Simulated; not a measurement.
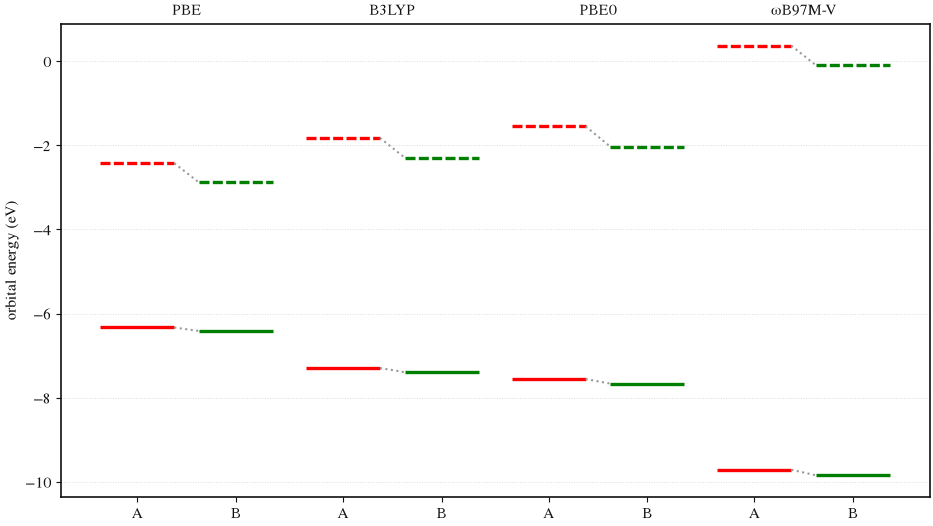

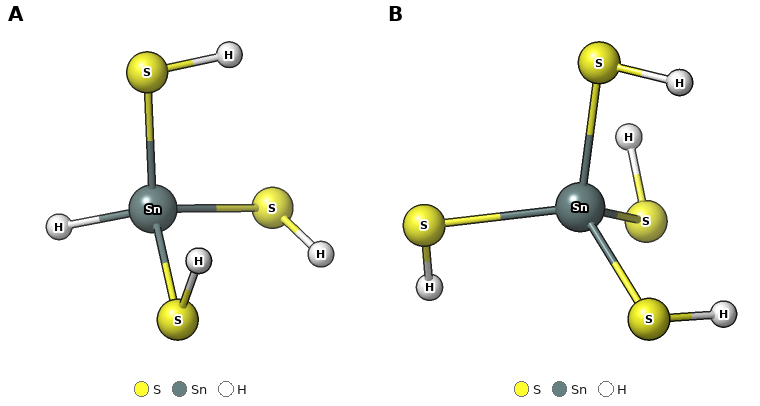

One change: A, SnH₄S₃ (SMILES [SH][SnH]([SH])[SH]), becomes B, SnH₄S₄ (SMILES [SH][Sn]([SH])([SH])[SH]). H on Sn is replaced by SH. HOMO (solid) and LUMO (dashed) computed in def2-TZVPP at PBE0-D4/def2-TZVP geometries, both minima by their frequencies, gas phase. Empty levels above zero depend strongly on the basis.

**What does the change do to HOMO and LUMO?**

PBE: the HOMO falls by 0.08 eV, the LUMO falls by 0.46 eV, and the separation goes from 3.91 to 3.53 eV. B3LYP: the HOMO falls by 0.10 eV, the LUMO falls by 0.47 eV, and the separation goes from 5.47 to 5.10 eV. PBE0: the HOMO falls by 0.11 eV, the LUMO falls by 0.48 eV, and the separation goes from 6.01 to 5.63 eV. ωB97M-V: the HOMO falls by 0.13 eV, the LUMO falls by 0.47 eV, and the separation goes from 10.08 to 9.75 eV.

**Do the functionals agree on the effect?**

They agree on the direction for both levels; the HOMO shift lies between −0.13 and −0.08 eV and the LUMO shift between −0.48 and −0.46 eV, while the separations themselves differ by up to 6.2 eV between functionals.

Note: core potentials past krypton; spin-orbit coupling is left out, and with Sn it can shift these values.
